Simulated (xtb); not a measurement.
Molecular dynamics of B$_{7}$H$_{6}$Cl (charge −2) (part 2 of 2)

Continued. System: B$_{7}$H$_{6}$Cl, charge −2. Method: GFN2-xTB (xtb 6.7.1). The starting geometry was optimised with GFN2-xTB.

Geometry of the input (Å):
```
B  -0.7213  -1.1845  0.2075
B  -0.8858  0.2114  1.0663
B  -0.6737  0.3396  -0.6809
B  1.0774  0.5590  -0.7023
B  0.2259  1.2889  0.5039
B  0.7874  -0.3970  0.7962
B  0.4921  -0.9696  -0.8855
H  -1.3896  -2.2078  0.3548
H  -1.6987  0.4146  1.9682
Cl -2.0879  1.0521  -2.1101
H  1.9894  1.0677  -1.3543
H  0.3897  2.4390  0.9118
H  1.6053  -0.8093  1.6230
H  0.8898  -1.8041  -1.6986
```

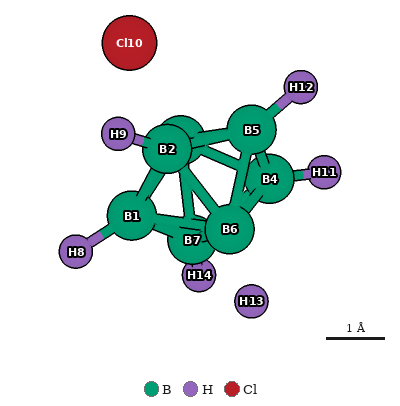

The geometry at step 5 of the log (ball-and-stick view, seen at a tilt; atoms are numbered from 1 in the order of the input).

What the program printed, continued
```
 Mol. C6AA /au·bohr⁶  :       5037.003523
 Mol. C8AA /au·bohr⁸  :     138460.543060
 Mol. α(0) /au        :        112.182090

Wiberg/Mayer (AO) data.
largest (>0.10) Wiberg bond orders for each atom

 ---------------------------------------------------------------------------
     #   Z sym  total        # sym  WBO       # sym  WBO       # sym  WBO
 ---------------------------------------------------------------------------
     1   5 b    3.684 --     8 h    0.897     7 b    0.795     2 b    0.795
                             3 b    0.575     6 b    0.535
     2   5 b    3.684 --     9 h    0.897     5 b    0.795     1 b    0.795
                             3 b    0.575     6 b    0.535
     3   5 b    3.414 --     1 b    0.575     2 b    0.575     5 b    0.575
                             7 b    0.575     4 b    0.574    10 cl   0.432
     4   5 b    3.684 --    11 h    0.897     7 b    0.795     5 b    0.795
                             3 b    0.574     6 b    0.534
     5   5 b    3.684 --    12 h    0.897     4 b    0.795     2 b    0.795
                             3 b    0.575     6 b    0.534
     6   5 b    3.671 --    13 h    0.888     2 b    0.535     1 b    0.535
                             5 b    0.534     7 b    0.534     4 b    0.534
     7   5 b    3.684 --    14 h    0.897     4 b    0.795     1 b    0.795
                             3 b    0.575     6 b    0.534
     8   1 h    0.918 --     1 b    0.897
     9   1 h    0.918 --     2 b    0.897
    10  17 cl   0.478 --     3 b    0.432
    11   1 h    0.918 --     4 b    0.897
    12   1 h    0.918 --     5 b    0.897
    13   1 h    0.908 --     6 b    0.888
    14   1 h    0.918 --     7 b    0.897
 ---------------------------------------------------------------------------

Topologies differ in total number of bonds
Writing topology from bond orders to xtbtopo.mol

molecular dipole:
                 x           y           z       tot (Debye)
 q only:        1.764      -0.889       1.783
   full:        1.789      -0.902       1.809       6.861
molecular quadrupole (traceless):
                xx          xy          yy          xz          yz          zz
 q only:       -2.190       4.564       4.569      -9.154       4.611      -2.379
  q+dip:       -3.127       6.519       6.527     -13.076       6.588      -3.400
   full:       -2.651       5.526       5.533     -11.084       5.584      -2.882

           -------------------------------------------------
          | TOTAL ENERGY              -16.444085090143 Eh   |
          | GRADIENT NORM               0.000062951523 Eh/α |
          | HOMO-LUMO GAP               4.685785015814 eV   |
           -------------------------------------------------
           -------------------------------------------------
          |               Molecular Dynamics                |
           -------------------------------------------------
 trajectories on xtb.trj or xtb.trj.<n>

 MD time /ps        :    0.20
 dt /fs             :    0.50
 SCC accuracy       :    2.00
 temperature /K     :  200.00
 max steps          :   400
 block length (av.) :  5000
 dumpstep(trj) /fs  :   20.00    40
 dumpstep(coords)/fs: 1000.00  2000
 H atoms mass (amu) :     1
 # deg. of freedom  :    42
 SHAKE off
         time (ps)    <Epot>      Ekin   <T>   T     Etot       error
      0    0.00      0.00000   0.0608    0.    0.   -16.38328    0.0000
    200    0.10    -16.33214   0.0252  437.  380.   -16.38557    0.0010
 average properties
 Epot               :  -16.375386689412711
 Epot (accurate SCC):  -16.416227517485890
 Ekin               :   3.1679778089696901E-002
 Etot               :  -16.343706911323014
 T                  :   476.36629243539380
 normal exit of md()

------------------------------------------------------------------------
------------------------------------------------------------------------
 total:
 *  cpu-time:     0 d,  0 h,  0 min,  3.298 sec
 * ratio c/w:     1.000 speedup
 SCF:
 *  cpu-time:     0 d,  0 h,  0 min,  0.010 sec
 * ratio c/w:     1.000 speedup
 MD:
 *  cpu-time:     0 d,  0 h,  0 min,  3.279 sec
 * ratio c/w:     1.000 speedup
```

Trajectory as extended XYZ (Å, eV, eV/Å), 10 frames, from step=0 to step=9
```
14
Properties=species:S:1:pos:R:3 step=0 time_fs=0.0 energy=-447.46635
B    -0.7213   -1.1845    0.2075
B    -0.8858    0.2114    1.0663
B    -0.6737    0.3396   -0.6809
B     1.0774    0.5590   -0.7023
B     0.2259    1.2889    0.5039
B     0.7874   -0.3970    0.7962
B     0.4921   -0.9696   -0.8855
H    -1.3896   -2.2078    0.3548
H    -1.6987    0.4146    1.9682
Cl   -2.0879    1.0521   -2.1101
H     1.9894    1.0677   -1.3543
H     0.3897    2.4390    0.9118
H     1.6053   -0.8093    1.6230
H     0.8898   -1.8041   -1.6986
14
Properties=species:S:1:pos:R:3 step=1 time_fs=20.0 energy=-446.84756
B    -0.6446   -1.1909    0.0992
B    -0.9892    0.3121    0.9675
B    -0.7036    0.3925   -0.7311
B     1.0089    0.4952   -0.7282
B     0.1901    1.3317    0.5199
B     0.7502   -0.3551    0.7667
B     0.5007   -1.0357   -0.9372
H    -1.4571   -2.1563    0.5254
H    -1.9195    0.3621    1.7912
Cl   -2.0190    1.0165   -2.0007
H     1.9065    1.0800   -1.3253
H     0.4750    2.5907    0.8135
H     1.4185   -0.7440    1.5565
H     0.9673   -1.8726   -1.7990
14
Properties=species:S:1:pos:R:3 step=2 time_fs=40.0 energy=-446.80158
B    -0.7837   -1.1360    0.1958
B    -0.9847    0.2283    0.9280
B    -0.7094    0.3375   -0.7971
B     1.0805    0.5794   -0.7799
B     0.1690    1.2938    0.4187
B     0.6904   -0.3386    0.7973
B     0.5077   -0.9677   -0.9744
H    -1.4692   -2.2902    0.0394
H    -1.8484    0.5545    1.7947
Cl   -1.9809    1.0004   -1.9412
H     2.0315    1.1038   -1.4359
H     0.3367    2.5524    0.9240
H     1.6124   -0.6610    1.7060
H     0.9199   -1.9372   -1.7568
14
Properties=species:S:1:pos:R:3 step=3 time_fs=60.0 energy=-446.69678
B    -0.8193   -1.1842    0.1051
B    -0.9683    0.1879    1.0398
B    -0.6949    0.3316   -0.7607
B     1.1690    0.6407   -0.7630
B     0.2147    1.2608    0.3146
B     0.6911   -0.3724    0.7824
B     0.4832   -0.8929   -0.8313
H    -1.3615   -2.2899    0.3940
H    -1.7668    0.4960    1.8890
Cl   -2.0120    1.0166   -1.9798
H     2.0379    1.0487   -1.5374
H     0.1870    2.5331    0.7037
H     1.6029   -1.0009    1.7970
H     0.8456   -1.7654   -1.6713
14
Properties=species:S:1:pos:R:3 step=4 time_fs=80.0 energy=-446.77669
B    -0.7268   -1.2090    0.1673
B    -0.8277    0.2404    1.0401
B    -0.7523    0.3787   -0.6837
B     1.0581    0.5007   -0.7052
B     0.1855    1.3909    0.4634
B     0.7512   -0.4379    0.7743
B     0.5743   -1.0246   -0.8946
H    -1.5471   -2.0746    0.1382
H    -1.5717    0.4473    1.9280
Cl   -2.0821    1.0498   -2.0803
H     2.0410    1.0352   -1.1697
H     0.3275    2.4712    0.9801
H     1.7549   -0.7124    1.8623
H     1.0052   -1.8931   -1.5701
14
Properties=species:S:1:pos:R:3 step=5 time_fs=100.0 energy=-446.56127
B    -0.6852   -1.1589    0.1565
B    -0.8624    0.2892    1.1532
B    -0.6096    0.3065   -0.6403
B     1.0565    0.5531   -0.6432
B     0.2405    1.2821    0.5994
B     0.8303   -0.3761    0.8050
B     0.5072   -1.0985   -0.8956
H    -1.2092   -2.1509    0.6219
H    -1.7843    0.1702    1.9782
Cl   -2.1527    1.0804   -2.1831
H     1.8581    1.0518   -1.4232
H     0.5625    2.3832    0.6956
H     1.7579   -1.1317    1.6926
H     1.0029   -1.6815   -1.7878
14
Properties=species:S:1:pos:R:3 step=6 time_fs=120.0 energy=-446.39762
B    -0.6760   -1.2642    0.4157
B    -0.8513    0.1350    1.1218
B    -0.5462    0.2844   -0.5474
B     1.1306    0.5513   -0.7207
B     0.3254    1.2654    0.6215
B     0.8184   -0.4145    0.7755
B     0.5054   -0.9108   -0.8922
H    -1.4880   -2.2109    0.2298
H    -1.5217    0.6225    2.1290
Cl   -2.2201    1.1118   -2.2820
H     2.1446    1.1272   -1.2136
H     0.4109    2.2407    1.2934
H     1.8943   -0.6437    1.7805
H     0.6604   -1.9792   -1.5210
14
Properties=species:S:1:pos:R:3 step=7 time_fs=140.0 energy=-446.52336
B    -0.6422   -1.2554    0.3587
B    -0.8513    0.1067    1.2487
B    -0.6318    0.3453   -0.4536
B     1.2430    0.5732   -0.6575
B     0.4046    1.2161    0.5756
B     0.8960   -0.4756    0.8458
B     0.4909   -0.9458   -0.7605
H    -0.9114   -2.3970    0.6961
H    -1.5990    0.3705    2.1573
Cl   -2.3017    1.1523   -2.3886
H     1.9974    0.9943   -1.4587
H     0.5558    2.4070    0.9569
H     1.8107   -1.2101    1.6792
H     0.9476   -1.5534   -1.6942
14
Properties=species:S:1:pos:R:3 step=8 time_fs=160.0 energy=-446.49082
B    -0.5945   -1.2880    0.3812
B    -0.6075    0.1966    1.2690
B    -0.5081    0.2068   -0.3795
B     1.1006    0.5133   -0.5405
B     0.3736    1.2677    0.7285
B     0.9024   -0.4454    0.8923
B     0.5798   -1.0572   -0.8936
H    -1.4314   -2.0762    0.3325
H    -1.2916    0.2372    2.1826
Cl   -2.3980    1.2008   -2.4968
H     2.0587    0.9424   -1.1247
H     0.5691    2.3738    1.2360
H     1.8737   -0.7960    1.8634
H     0.7937   -1.9466   -1.5624
14
Properties=species:S:1:pos:R:3 step=9 time_fs=180.0 energy=-446.61032
B    -0.5696   -1.2811    0.3510
B    -0.6719    0.1040    1.4884
B    -0.3776    0.2314   -0.3790
B     1.2507    0.4816   -0.5602
B     0.3971    1.2658    0.7529
B     0.9583   -0.4914    0.9277
B     0.5765   -1.1123   -0.7116
H    -1.0835   -2.2627    0.9073
H    -1.5349    0.1757    2.4371
Cl   -2.5191    1.2623   -2.6236
H     2.0896    1.1043   -1.2421
H     0.7712    2.3668    1.0089
H     2.0344   -1.0653    1.5472
H     1.1569   -1.6460   -1.6908
```

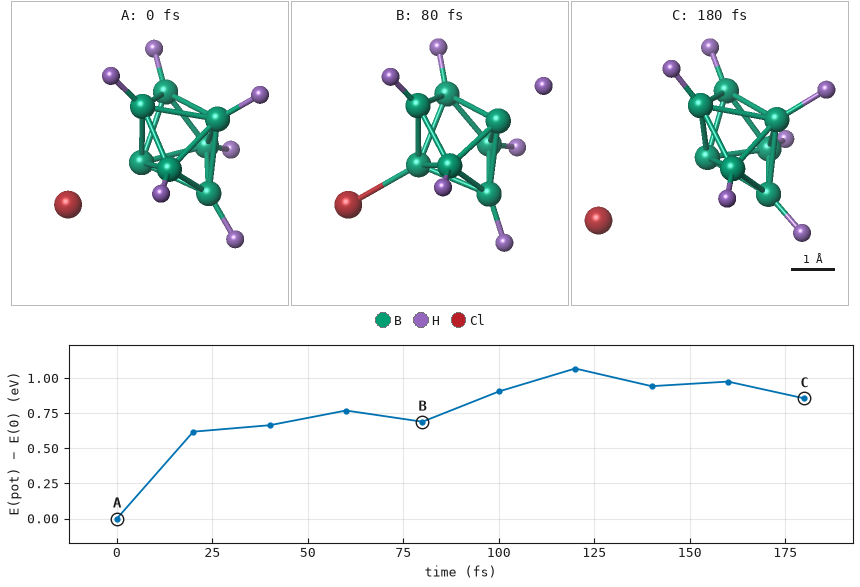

Frames of the molecular dynamics (ball-and-stick, seen at an oblique angle) above the curves, on which the letters mark them. The trajectory kept here has 10 frames over 180 fs. The potential energy ends 0.856 eV above its first value. After an unweighted best fit of the last frame on the first, the root-mean-square displacement is 0.32 Å, and Cl10 has moved furthest (0.98 Å).

Key numbers

| quantity | value |
| --- | --- |
| outcome | finished |
| trajectory | 10 frames kept, 180 fs |
| electrons treated | 36 |
| potential energy (first step) | −16.444085 hartree |
| dispersion energy (first step) | −0.018722 hartree |
| basis functions (first step) | 44 |
| wall time | 3.4 s |
| peak memory | 0.072 GiB |

Notes

Settings noted for this run: method = gfn2-xtb; task = md; geo = {"prev": "A"}; x = {"md_temperature": 200, "md_time": 0.2, "time_step": 0.5, "md_dump": 20, "hydrogen_mass": 1, "shake": 0, "nvt": "false"}. So short a trajectory is not equilibrated.

Hardware used: one thread of Intel Xeon Platinum 8488C (Sapphire Rapids). The host was shared with other jobs.
